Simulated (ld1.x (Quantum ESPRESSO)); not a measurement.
# Be: generating and testing a TM potential

Aim: build the potential from the settings below, then test how well it stands in for the atom: other configurations, scattering, ghost states and the plane-wave cutoff that it needs.

The numbers are computed with ld1.x (Quantum ESPRESSO) 7.5 (PBEsol, scalar-relativistic, spin-unpolarised reference atom).

## Step 1: Settings

The settings as typed:

```
element                        : beryllium (Be, Z = 4)
type                           : norm-conserving Troullier–Martins (Kleinman–Bylander form)
frozen core                    : none
valence charge                 : 4
reference configuration        : 1s2 2s2 2p0
partial waves                  : 1s (bound): rc 0.30 bohr; 2p (bound, empty): rc 3.10 bohr
occupied shells without a wave : 2s
local potential                : all-electron potential smoothed inside 2.60 bohr (lloc = -2)
core correction                : not asked for
```

The nodes and maxima of the atom's own shells, from an earlier all-electron run, set the scale for the radii.

All-electron outer shells of the reference configuration (PBEsol, scalar-relativistic, ld1.x):

| shell | level (eV) | outermost node (bohr) | outermost maximum (bohr) |
| --- | --- | --- | --- |
| 1s | -105.45 | – | 0.27 |
| 2s | -5.54 | 0.60 | 2.04 |
| 2p | -1.97 | – | 2.31 |

## Step 2: The generation run

Contents of Be.in:

```
 &input
   title='Be', zed=4., rel=1, dft='PBESOL', iswitch=3,
   config='[He] 2s2 2p0',
   nld=2, rlderiv=3.35, eminld=-10.0, emaxld=5.0, deld=0.04
 /
 &inputp
   pseudotype=2, tm=.true., lloc=-2, rcloc=2.60,
   nlcc=.false.,
   file_pseudopw='Be.UPF', file_wfcaegen='ae.wfc', file_wfcncgen='nc.wfc', file_beta='beta', file_chi='chi'
 /
2
1S  1  0   2.00   0.00  0.30  0.30  0.0
2P  2  1   0.00   0.00  3.10  3.10  0.0
 &test
   configts(1)='1s2 2s2 2p0'
 /
```

The run is started by

```sh
$ ld1.x < Be.in > Be.out
```

What the program wrote to Be.out (without the banner and most projector matrices):

```text
     Program LD1 v.7.5
     --------------------------- All-electron run ----------------------------

     Be
     scalar relativistic calculation

     atomic number is  4.00
     dft =PBESOL   lsd =0 sic =0 latt =0  beta=0.20 tr2=1.0E-14
     Exchange-correlation= PBESOL
                           (   1   4  10   8   0   0   0)
     mesh =1041 r(mesh) = 100.85720 a.u. xmin = -7.00 dx = 0.01250
     1 Ry =  13.60569312 eV, c = 137.03599908

     n l     nl                  e(Ry)          e(Ha)          e(eV)
     1 0     1S 1( 2.00)        -7.7507        -3.8754      -105.4541
     2 0     2S 1( 2.00)        -0.4074        -0.2037        -5.5432
     2 1     2P 1( 0.00)        -0.1447        -0.0723        -1.9683

     final scf error:  1.3E-15 reached in  21 iterations

     Etot =     -29.070470 Ry,     -14.535235 Ha,    -395.523897 eV

     Ekin =      28.910303 Ry,      14.455152 Ha,     393.344715 eV
     Encl =     -67.039560 Ry,     -33.519780 Ha,    -912.119683 eV
     Eh   =      14.283620 Ry,       7.141810 Ha,     194.338551 eV
     Exc  =      -5.224833 Ry,      -2.612417 Ha,     -71.087479 eV

     normalization and overlap integrals

     s(1S/1S) =  1.000000  <r> =   0.4221  <r2> =    0.2430  r(max) =   0.2661
     s(2S/2S) =  1.000000  <r> =   2.6150  <r2> =    8.2082  r(max) =   2.0415
     s(2P/2P) =  1.000000  <r> =   3.2244  <r2> =   13.2688  r(max) =   2.3134

     ------------------------ End of All-electron run ------------------------

     --------------------- Generating NC pseudopotential ---------------------

      Generating local potential from pseudized AE potential:
      Matching radius rcloc =   2.6000
      Enforcing V''(0)=0 (lloc=-2)

      Local pseudo, rcloc= 2.621 Estimated cut-off energy=     4.27 Ry

      Wfc   1S  rcut= 0.298  Using Troullier-Martins method

      Wfc   2P  rcut= 3.123  Using Troullier-Martins method

       Warning: n=1, l=0 expected 0 nodes, found 1
       Setting wfc to zero for this iteration
       (This warning will only be printed once per wavefunction)

     ------------------- End of pseudopotential generation -------------------

     [... the all-electron block is printed once more ...]


     Computing logarithmic derivative in   3.34503
     Computing logarithmic derivative in   3.34503
     Computing the partial wave expansion
     R is outside the sphere for l=    0 j= 0.00
     R is outside the sphere for l=    1 j= 0.00

     ---------------------- Testing the pseudopotential ----------------------

     Be
     scalar relativistic calculation

     atomic number is  4.00   valence charge is  4.00
     dft =PBESOL   lsd =0 sic =0 latt =0  beta=0.20 tr2=1.0E-14
     mesh =1041 r(mesh) = 100.85720 xmin = -7.00 dx = 0.01250

     n l     nl             e AE (Ry)        e PS (Ry)    De AE-PS (Ry)
     1 0     1S   1( 2.00)       -7.75073       -7.75150        0.00077
     2 0     2S   1( 2.00)       -0.40742       -0.26251       -0.14490  !
     2 1     2P   1( 0.00)       -0.14467       -0.14467        0.00000

     eps = 1.0E-15  iter = 16

     Etot =     -29.070470 Ry,     -14.535235 Ha,    -395.523897 eV
     Etotps =   -27.619343 Ry,     -13.809671 Ha,    -375.780303 eV

     Ekin =      26.848736 Ry,      13.424368 Ha,     365.295661 eV
     Encl =     -23.432575 Ry,     -11.716287 Ha,    -318.816424 eV
     Ehrt =      13.048245 Ry,       6.524123 Ha,     177.530420 eV
     Ecxc =      -4.980452 Ry,      -2.490226 Ha,     -67.762498 eV
     Epseu=     -39.103297 Ry,     -19.551649 Ha,    -532.027462 eV

     ---------------------- End of pseudopotential test ----------------------
```

It took 0.98 s on 1 thread, shared host. (Generation and the later configuration tests together.)

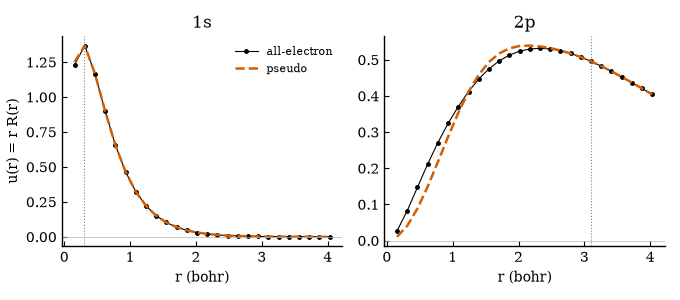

Bound waves of the atom and their pseudo partners (1s, 2p), with the matching radii dotted. The curves join 26 sampled radii.

## Step 3: Testing the new file in other configurations

Contents of Be.test.in:

```
 &input
   title='Be', zed=4., rel=1, dft='PBESOL', iswitch=2,
   config='[He] 2s2 2p0'
 /
 &test
   file_pseudo='Be.UPF', nconf=8,
   configts(1)='1s2 2s2 2p0',
   configts(2)='1s2 2s1 2p0',
   configts(3)='1s2 2s0 2p0',
   configts(4)='1s2 2s1.5 2p0',
   configts(5)='1s1 2s2 2p0',
   configts(6)='1s2 2s1 2p1',
   configts(7)='1s2 2s0 2p1',
   configts(8)='1s2 2s0 2p2'
 /
```

The run is started by

```sh
$ ld1.x < Be.test.in > Be.test.out
```

Be.test.out, the pseudopotential blocks, each with the warnings that came before it:

```text
     Warning: n=1, l=0 expected 0 nodes, found 1
     ---------------------- Testing the pseudopotential ----------------------

     Be
     scalar relativistic calculation

     atomic number is  4.00   valence charge is  4.00
     dft =PBESOL   lsd =0 sic =0 latt =0  beta=0.20 tr2=1.0E-14
     mesh =1041 r(mesh) = 100.85720 xmin = -7.00 dx = 0.01250

     n l     nl             e AE (Ry)        e PS (Ry)    De AE-PS (Ry)
     1 0     1S   1( 2.00)       -7.75073       -7.75150        0.00077
     2 0     2S   1( 2.00)       -0.40742       -0.26251       -0.14490  !
     2 1     2P   1( 0.00)       -0.14467       -0.14467        0.00000

     eps = 1.5E-15  iter = 16

     Etot =     -29.070470 Ry,     -14.535235 Ha,    -395.523897 eV
     Etotps =   -27.619343 Ry,     -13.809671 Ha,    -375.780303 eV

     Ekin =      26.848736 Ry,      13.424368 Ha,     365.295661 eV
     Encl =     -23.432575 Ry,     -11.716287 Ha,    -318.816424 eV
     Ehrt =      13.048245 Ry,       6.524123 Ha,     177.530420 eV
     Ecxc =      -4.980452 Ry,      -2.490226 Ha,     -67.762498 eV
     Epseu=     -39.103297 Ry,     -19.551649 Ha,    -532.027462 eV

     ---------------------- End of pseudopotential test ----------------------

     ---------------------- Testing the pseudopotential ----------------------

     Be
     [...]
     n l     nl             e AE (Ry)        e PS (Ry)    De AE-PS (Ry)
     1 0     1S   1( 2.00)       -8.59722       -8.40400       -0.19322  !
     2 0     2S   1( 1.00)       -0.99787       -0.73145       -0.26642  !
     2 1     2P   1( 0.00)       -0.70944       -0.63030       -0.07914  !

     eps = 8.5E-15  iter = 13

     Etot =     -28.375343 Ry,     -14.187671 Ha,    -386.066204 eV
     Etotps =   -27.129066 Ry,     -13.564533 Ha,    -369.109747 eV
     dEtot_ae =       0.695128 Ry
     dEtot_ps =       0.490277 Ry,   Delta E=       0.204851 Ry

     [...]
     ---------------------- End of pseudopotential test ----------------------

     ---------------------- Testing the pseudopotential ----------------------

     Be
     [...]
     n l     nl             e AE (Ry)        e PS (Ry)    De AE-PS (Ry)
     1 0     1S   1( 2.00)       -9.65710       -9.22586       -0.43124  !
     2 0     2S   1( 0.00)       -1.52086       -1.09125       -0.42961  !
     2 1     2P   1( 0.00)       -1.25823       -1.06558       -0.19265  !

     eps = 6.6E-15  iter =  7

     Etot =     -27.072517 Ry,     -13.536259 Ha,    -368.340363 eV
     Etotps =   -26.159249 Ry,     -13.079624 Ha,    -355.914711 eV
     dEtot_ae =       1.997953 Ry
     dEtot_ps =       1.460094 Ry,   Delta E=       0.537859 Ry

     [...]
     ---------------------- End of pseudopotential test ----------------------

     ---------------------- Testing the pseudopotential ----------------------

     Be
     [...]
     n l     nl             e AE (Ry)        e PS (Ry)    De AE-PS (Ry)
     1 0     1S   1( 2.00)       -8.14391       -8.05259       -0.09133  !
     2 0     2S   1( 1.50)       -0.69132       -0.48689       -0.20444  !
     2 1     2P   1( 0.00)       -0.41076       -0.37403       -0.03673  !

     eps = 1.5E-15  iter = 14

     Etot =     -28.796960 Ry,     -14.398480 Ha,    -391.802605 eV
     Etotps =   -27.433071 Ry,     -13.716535 Ha,    -373.245939 eV
     dEtot_ae =       0.273510 Ry
     dEtot_ps =       0.186272 Ry,   Delta E=       0.087238 Ry

     [...]
     ---------------------- End of pseudopotential test ----------------------

     ---------------------- Testing the pseudopotential ----------------------

     Be
     [...]
     n l     nl             e AE (Ry)        e PS (Ry)    De AE-PS (Ry)
     1 0     1S   1( 1.00)      -11.04260      -11.20290        0.16030  !
     2 0     2S   1( 2.00)       -1.31584       -0.95952       -0.35632  !
     2 1     2P   1( 0.00)       -1.02508       -0.96483       -0.06025  !

     eps = 1.0E-15  iter = 18

     Etot =     -19.709055 Ry,      -9.854528 Ha,    -268.155354 eV
     Etotps =   -18.167439 Ry,      -9.083720 Ha,    -247.180604 eV
     dEtot_ae =       9.361415 Ry
     dEtot_ps =       9.451904 Ry,   Delta E=      -0.090488 Ry

     [...]
     ---------------------- End of pseudopotential test ----------------------

     ---------------------- Testing the pseudopotential ----------------------

     Be
     [...]
     n l     nl             e AE (Ry)        e PS (Ry)    De AE-PS (Ry)
     1 0     1S   1( 2.00)       -7.85583       -7.71433       -0.14150  !
     2 0     2S   1( 1.00)       -0.44872       -0.26148       -0.18724  !
     2 1     2P   1( 1.00)       -0.18343       -0.14347       -0.03996  !

     eps = 6.3E-15  iter = 23

     Etot =     -28.806316 Ry,     -14.403158 Ha,    -391.929901 eV
     Etotps =   -27.501326 Ry,     -13.750663 Ha,    -374.174606 eV
     dEtot_ae =       0.264154 Ry
     dEtot_ps =       0.118017 Ry,   Delta E=       0.146137 Ry

     [...]
     ---------------------- End of pseudopotential test ----------------------

     ---------------------- Testing the pseudopotential ----------------------

     Be
     [...]
     n l     nl             e AE (Ry)        e PS (Ry)    De AE-PS (Ry)
     1 0     1S   1( 2.00)       -8.63860       -8.29948       -0.33912  !
     2 0     2S   1( 0.00)       -1.00310       -0.69896       -0.30413  !
     2 1     2P   1( 1.00)       -0.71740       -0.59747       -0.11993  !

     eps = 9.7E-15  iter = 11

     Etot =     -28.088202 Ry,     -14.044101 Ha,    -382.159458 eV
     Etotps =   -27.027401 Ry,     -13.513700 Ha,    -367.726519 eV
     dEtot_ae =       0.982268 Ry
     dEtot_ps =       0.591942 Ry,   Delta E=       0.390326 Ry

     [...]
     ---------------------- End of pseudopotential test ----------------------

     ---------------------- Testing the pseudopotential ----------------------

     Be
     [...]
     n l     nl             e AE (Ry)        e PS (Ry)    De AE-PS (Ry)
     1 0     1S   1( 2.00)       -7.94643       -7.68402       -0.26240  !
     2 0     2S   1( 0.00)       -0.48015       -0.26192       -0.21822  !
     2 1     2P   1( 2.00)       -0.21388       -0.14464       -0.06924  !

     eps = 2.5E-15  iter = 15

     Etot =     -28.540426 Ry,     -14.270213 Ha,    -388.312281 eV
     Etotps =   -27.383619 Ry,     -13.691810 Ha,    -372.573119 eV
     dEtot_ae =       0.530044 Ry
     dEtot_ps =       0.235724 Ry,   Delta E=       0.294320 Ry

     [...]
     ---------------------- End of pseudopotential test ----------------------
```

Excitation and ionisation energies from 1s2 2s2 2p0, with the error of the potential.

| valence configuration | charge | ΔE all-electron (eV) | error AE − PS (meV) |
| --- | --- | --- | --- |
| 1s2 2s1 2p0 | +1 | 9.458 | +2787 |
| 1s2 2s0 2p0 | +2 | 27.184 | +7318 |
| 1s2 2s1.5 2p0 | +0.5 | 3.721 | +1187 |
| 1s1 2s2 2p0 | +1 | 127.369 | -1231 |
| 1s2 2s1 2p1 | 0 | 3.594 | +1988 |
| 1s2 2s0 2p1 | +1 | 13.364 | +5311 |
| 1s2 2s0 2p2 | 0 | 7.212 | +4004 |

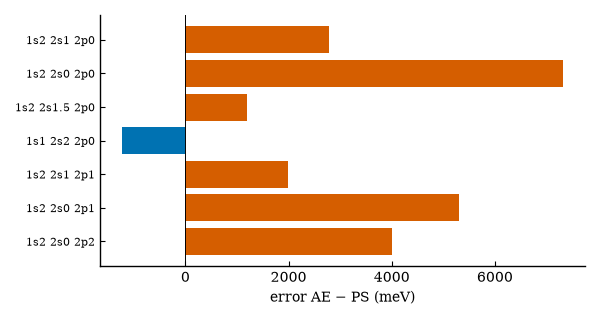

Error of the potential in each test configuration.

## Step 4: Scattering by logarithmic derivatives

Taken from the files of the generation run. The phase is arctan(r·u′/u) with u = r·R, unwrapped, with energies in Ry. A pole is an energy at which the radial function vanishes at the test radius. The pseudo phase is shifted by a multiple of π to meet the all-electron one at the reference energy. Levels narrower than the energy grid can be missing from the poles. The last column is the largest difference on the grid between −1 and +1 Ry.

| channel | radius (bohr) | reference (Ry) | poles AE | poles PS | window around the reference with phases within 0.05 rad (Ry) | largest difference near zero (rad) |
| --- | --- | --- | --- | --- | --- | --- |
| s | 3.35 | -7.75 | 0.01, 3.54 | 0.44, 4.39 | below -1.0 | 1.060 |
| p | 3.35 | -0.14 | 0.31, 3.21 | 0.32, 3.76 | below 1.0 | 0.023 |

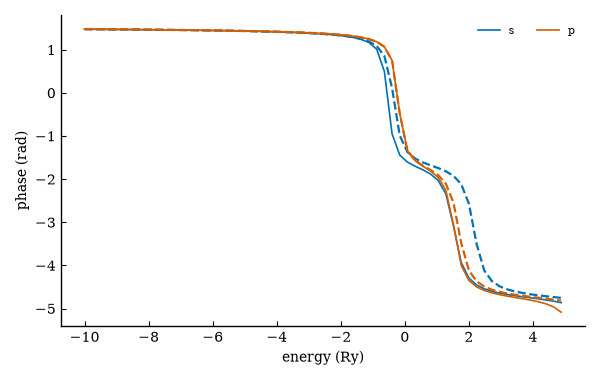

All-electron (solid) and pseudo (dashed) phases against energy.

## Step 5: Plane-wave convergence, by spherical Bessel functions

This step uses the generator's waves and projectors in a separate script. Basis: spherical Bessel functions vanishing at 20 bohr, q² up to the cutoff; potential fixed at the reference.

Even at 400 Ry an occupied level stays 73 mRy from its reference, so no cutoffs are read. The ghost test is not conclusive.

## Step 6: What came out

| quantity | value |
| --- | --- |
| cutoffs | not determined |
| bound ghosts | not determined |
| largest miss of a reference level | 1971 meV (2s) |
| largest test error (AE − PS) | +7318 meV, for 1s2 2s0 2p0 |
| largest phase difference near zero energy, channels read | 1.060 rad |

**Reading.** Already in the reference configuration the 2s level is off by 1971 meV; it has no partial wave or projector of its own. The worst unpolarised test, 1s2 2s0 2p0, is off by 7318 meV on 27.2 eV; by total energies transferability rates as poor. Even at 400 Ry an occupied level stays 73 mRy from its reference, so no cutoffs are read. Ghosts could not be judged. Near zero energy the largest phase difference among the channels read is 1.06 rad, in the s channel. All of this concerns the isolated atom, not yet a solid.
